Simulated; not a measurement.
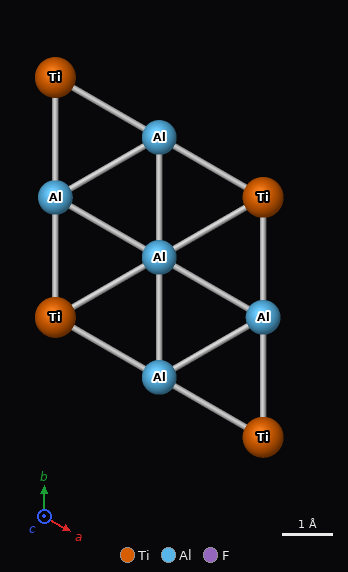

This is the input geometry for a relaxation of a crystal of TiAl$_{3}$F (a generated structure, set up in P6/mmm) (coarse preliminary run). The picture is a ball-and-stick view of the cell of the calculation, seen along the c axis.

Level of theory: DFT PBE, scalar-relativistic, plane waves, PAW.

Input file:
```yaml
crystal:
  lattice:
    - [4.86260771, 0.0, 0.0]
    - [-2.43130386, 4.21114181, 0.0]
    - [0.0, 0.0, 3.63154772]
  atoms:
    - { symbol: Ti, position: [0.0, 0.0, 0.0], spin: 1.0 }
    - { symbol: Al, position: [0.5, 0.0, 0.0] }
    - { symbol: Al, position: [0.0, 0.5, 0.0] }
    - { symbol: Al, position: [0.5, 0.5, 0.0] }
    - { symbol: F, position: [0.0, 0.0, 0.5] }
basis:
  ecutwfc: 420
kpoints:
  mp_grid: { grid: [6, 6, 6] }
hamiltonian:
  xc: pbe
scf:
  occupations: { method: gaussian, width: 0.1 }
  lower_state_search: "off"
output:
  forces: true
  stress: true
  eigenvalues: true
  populations: true
magnetization:
  spin_polarized: true
relax:
  adjacent_minimum: "off"
  f_tol: 0.04
  max_steps: 70
  cell: { stress_tol: 0.4 }
```

Command:
```bash
dft run input.yaml --threads 1 --pin off --max-ram 2560MiB --backend cpu --events-out ev --progress --plain --runs-dir out
```

Q: Predict the outcome.

A: No atom moves by more than 0.005 Å relative to the cell. Cell: a = b 4.863 → 5.554 Å (+14.2 %), c 3.632 → 3.861 Å (+6.3 %). Volume +38.7 %. Some distances before and after: Ti1–Al2 2.431 → 2.777 Å, Al2–Al3 2.431 → 2.777 Å, Ti1–F5 1.816 → 1.930 Å. The space group stays P6/mmm (No. 191). After 6 accepted moves (8 points after the start) the energy has fallen by 686 meV per atom. All forces vanish by symmetry, so only the cell relaxes. Pressure: 45.09 GPa at the start and 0.04 GPa at the end. The SCF was repeated twice at an unchanged geometry on a basis and grid sized afresh for the cell, which shifted the energy by 37.8 meV per atom at most. The program noted that the starting moments weren't kept. The run may lie on a higher electronic state than the lowest, so the end point isn't shown to be the ground-state structure. Cost: 2 min on 1 thread of Intel(R) Xeon(R) Platinum 8259CL CPU @ 2.50GHz (Skylake/Cascade Lake) (shared host), peak memory 0.46 GiB.

History of the run:

| step | E − E(0), meV/atom | pressure, GPa | volume, Å³/atom | note |
| --- | --- | --- | --- | --- |
| 0 | 0.00 | 45.09 | 14.873 |  |
| 1 | -420.44 | 22.96 | 16.727 |  |
| 2 | -614.56 | 7.03 | 18.713 |  |
| 3 | -641.37 | 1.16 | 19.738 |  |
| 4 | -642.16 | 0.05 | 19.954 |  |
| 5 | -679.91 | 2.56 | 19.954 | same geometry, new basis |
| 6 | -684.95 | 0.55 | 20.478 |  |
| 7 | -685.06 | 0.02 | 20.627 |  |
| 8 | -685.88 | 0.04 | 20.627 | same geometry, new basis |

The structure at the end:

```xyz
5
Lattice="5.5540 0.0000 0.0000 -2.7770 4.8099 0.0000 0.0000 0.0000 3.8606" Properties=species:S:1:pos:R:3 pbc="T T T"
Ti    5.5540    0.0000    0.0000
Al    2.7770    0.0000    0.0000
Al    4.1655    2.4050    0.0000
Al    1.3885    2.4050    0.0000
F     5.5540    0.0000    1.9303
```

The end point in the same view:

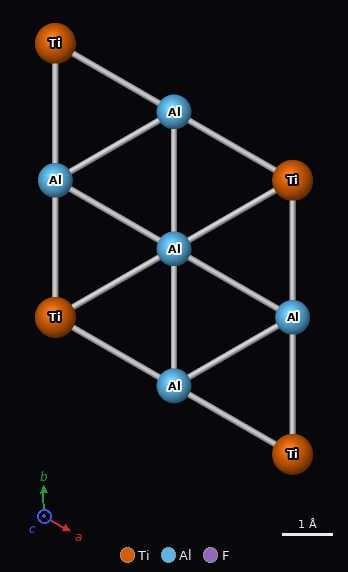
